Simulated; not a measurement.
Geometry relaxation of AsH2

- system: AsH2, multiplicity 2
- method: PBE0/def2-SVP, UKS

Figures and captions count atoms from 1; the log counts them from 0 in places.

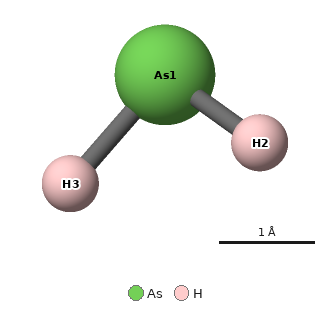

Fig. 1: The structure as given in the input (ball-and-stick view, seen at a tilt; atoms are numbered from 1 in the order of the input). Bond lengths as drawn: As–H 1.52 Å.

## Input file
```yaml
crystal:
  periodic: [false, false, false]
  atoms:
    - {symbol: As, position_ang: [-0.215800, 0.487600, -0.346000]}
    - {symbol: H, position_ang: [-1.068000, -0.705500, 0.061100]}
    - {symbol: H, position_ang: [0.933900, -0.412500, -0.774500]}
basis:
  gaussian:
    orbitals: def2-SVP
magnetization:
  spin_polarized: true
  initial_magnetization: 1
hamiltonian:
  xc: pbe0
relax: {}
```

Run on 1 thread of Intel Xeon @ 2.50GHz (Skylake/Cascade Lake), 32 GiB of memory available, shared host.

Launched with:
```bash
dft run input.yaml --threads 1 --pin off --max-ram 3480MiB --events-out events.jsonl --progress --plain --runs-dir runs
```

## What the program printed
```
The last accepted step is kept in runs//last_step.txt (removed where the run ends without a failure and the disk answers)
Functional definition: PBE0
  name "PBE0"
  parameter a = 0.25
  parameter kappa = 0.804
  parameter beta = 0.06672455060314922
  exchange = (1 - a)*pbe_x(kappa = kappa, mu = beta*pi^2/3) + a*exact_x
  correlation = pbe_c(beta = beta)
445 factors; integrals over basis functions are off by at most 1.2e-4 eV
mean field evaluation 1: about -60857.7181 eV, gradient 5.5e0 eV
mean field evaluation 2: about -60857.8191 eV, gradient 3.2e0 eV
mean field evaluation 4: about -60857.8435 eV, gradient 1.7e-1 eV
mean field evaluation 8: about -60857.8447 eV, gradient 4.6e-3 eV
mean field -60857.84472768 eV, -2236.4845428135 hartree, gradient 8.3e-5 eV, S^2 0.754179; 0 other end points of the search recorded, 0 dependent functions left out
the calculation of the forces begins
reference -60857.84474316 eV, -2236.4845433823 hartree; 18, 17 occupied and 24, 25 virtual orbitals, 445 factors
relax step   1: F+E_penalty+E_count = -60857.84472768 eV  Δ(F+E_penalty+E_count) = +0.000e0 eV  max|allowed force component| = 2.716e-1 eV/Å  Δτ_max = 0.0000 Å  (24 SCF iters, accepted)
these checks for a lower state are left out or cut short: starts, cluster_reference, orbital_swaps, neighbouring_geometries, increment
445 factors; integrals over basis functions are off by at most 1.3e-4 eV
mean field evaluation 16: about -60857.8451 eV, gradient 1.4e-3 eV
mean field -60857.84606323 eV, -2236.4845918940 hartree, gradient 2.0e-5 eV, S^2 0.754224; 0 other end points of the search recorded, 0 dependent functions left out
the calculation of the forces begins
reference -60857.84607878 eV, -2236.4845924655 hartree; 18, 17 occupied and 24, 25 virtual orbitals, 445 factors
relax step   2: F+E_penalty+E_count = -60857.84606323 eV  Δ(F+E_penalty+E_count) = -1.336e-3 eV  max|allowed force component| = 5.174e-2 eV/Å  Δτ_max = 0.0182 Å  (27 SCF iters, accepted)
these checks for a lower state are left out or cut short: starts, cluster_reference, orbital_swaps, neighbouring_geometries, increment
445 factors; integrals over basis functions are off by at most 1.3e-4 eV
mean field -60857.84667044 eV, -2236.4846142086 hartree, gradient 1.3e-5 eV, S^2 0.754228; 0 other end points of the search recorded, 0 dependent functions left out
the calculation of the forces begins
reference -60857.84668599 eV, -2236.4846147800 hartree; 18, 17 occupied and 24, 25 virtual orbitals, 445 factors
relax step   3: F+E_penalty+E_count = -60857.84667044 eV  Δ(F+E_penalty+E_count) = -6.072e-4 eV  max|allowed force component| = 5.750e-2 eV/Å  Δτ_max = 0.0118 Å  (23 SCF iters, accepted)
these checks for a lower state are left out or cut short: starts, cluster_reference, orbital_swaps, neighbouring_geometries, increment
445 factors; integrals over basis functions are off by at most 1.3e-4 eV
mean field evaluation 32: about -60857.8468 eV, gradient 3.2e-5 eV
mean field -60857.84676528 eV, -2236.4846176939 hartree, gradient 3.2e-5 eV, S^2 0.754219; 0 other end points of the search recorded, 0 dependent functions left out
the calculation of the forces begins
reference -60857.84678082 eV, -2236.4846182649 hartree; 18, 17 occupied and 24, 25 virtual orbitals, 445 factors
relax step   4: F+E_penalty+E_count = -60857.84676528 eV  Δ(F+E_penalty+E_count) = -9.484e-5 eV  max|allowed force component| = 4.790e-4 eV/Å  Δτ_max = 0.0015 Å  (22 SCF iters, accepted)
```

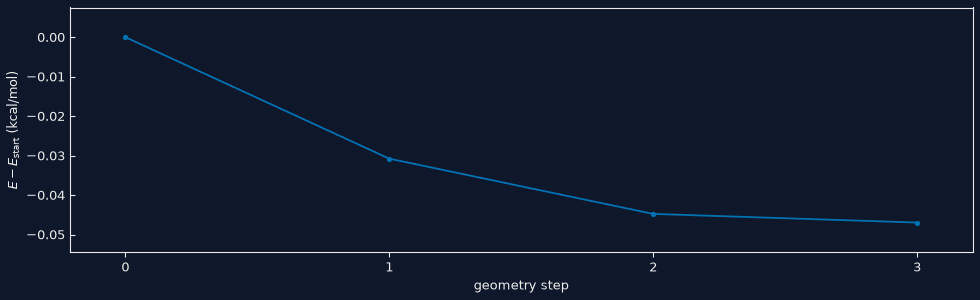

Fig. 2: Progress of the relaxation, step by step (the first geometry is step 0 here and step 1 in the log). As1 moves most after the best rigid fit: 0.012 Å. Largest moves by element: As 0.012 Å, H 0.008 Å. Distances before and after: As1–H2 1.522 → 1.530 Å. Over 3 geometry steps the energy falls by 0.05 kcal/mol. Largest force component: 0.27 eV/Å at the start, 0.00048 eV/Å at the end. (Atoms are counted from 1 in the order of the input.)

```
445 factors; integrals over basis functions are off by at most 1.3e-4 eV
mean field -60857.84676528 eV, -2236.4846176939 hartree, gradient 3.2e-5 eV, S^2 0.754219; 1 other end points of the search recorded, 0 dependent functions left out
the calculation of the forces begins
reference -60857.84678082 eV, -2236.4846182649 hartree; 18, 17 occupied and 24, 25 virtual orbitals, 445 factors
Total energy: -60857.84678082 eV, -2236.4846182649 hartree
Atom 0 at    -0.217405     0.499001    -0.345890 Å, force    -0.000062     0.000479     0.000002 eV/Å
Atom 1 at    -1.061951    -0.710441     0.058856 Å, force    -0.000059    -0.000256     0.000036 eV/Å
Atom 2 at     0.929457    -0.418960    -0.772366 Å, force     0.000120    -0.000223    -0.000039 eV/Å
Dipole moment:     0.012825    -0.090251    -0.000922 e Å
```

## Trajectory as extended XYZ (Å, eV, eV/Å), 4 frames, from step=1 to step=4
```
3
Properties=species:S:1:pos:R:3:forces:R:3 step=1 energy=-60857.84473
As   -0.2158    0.4876   -0.3460   -0.0380   0.2716   0.0025
H    -1.0680   -0.7055    0.0611   -0.0342  -0.1439   0.0210
H     0.9339   -0.4125   -0.7745    0.0722  -0.1277  -0.0235
3
Properties=species:S:1:pos:R:3:forces:R:3 step=2 energy=-60857.84606
As   -0.2182    0.5048   -0.3458    0.0050  -0.0346  -0.0004
H    -1.0522   -0.7120    0.0549   -0.0517   0.0101   0.0207
H     0.9205   -0.4232   -0.7685    0.0467   0.0246  -0.0204
3
Properties=species:S:1:pos:R:3:forces:R:3 step=3 energy=-60857.84667
As   -0.2176    0.5003   -0.3459    0.0082  -0.0575  -0.0006
H    -1.0631   -0.7113    0.0594    0.0221   0.0326  -0.0106
H     0.9308   -0.4194   -0.7729   -0.0302   0.0249   0.0112
3
Properties=species:S:1:pos:R:3:forces:R:3 step=4 energy=-60857.84677
As   -0.2174    0.4990   -0.3459   -0.0001   0.0005   0.0000
H    -1.0620   -0.7104    0.0589   -0.0001  -0.0003   0.0000
H     0.9295   -0.4190   -0.7724    0.0001  -0.0002   0.0000
```

## Summary

| quantity | value |
| --- | --- |
| outcome | converged |
| total energy | −2236.484618 hartree |
| basis functions | 42 |
| largest force | 0.000 eV/Å |
| ⟨S²⟩ | 0.754 |
| SCF solution under orbital rotations | stable |
| dipole moment | 0.44 D |
| wall time | 5.7 s |
| peak memory | 0.12 GiB |
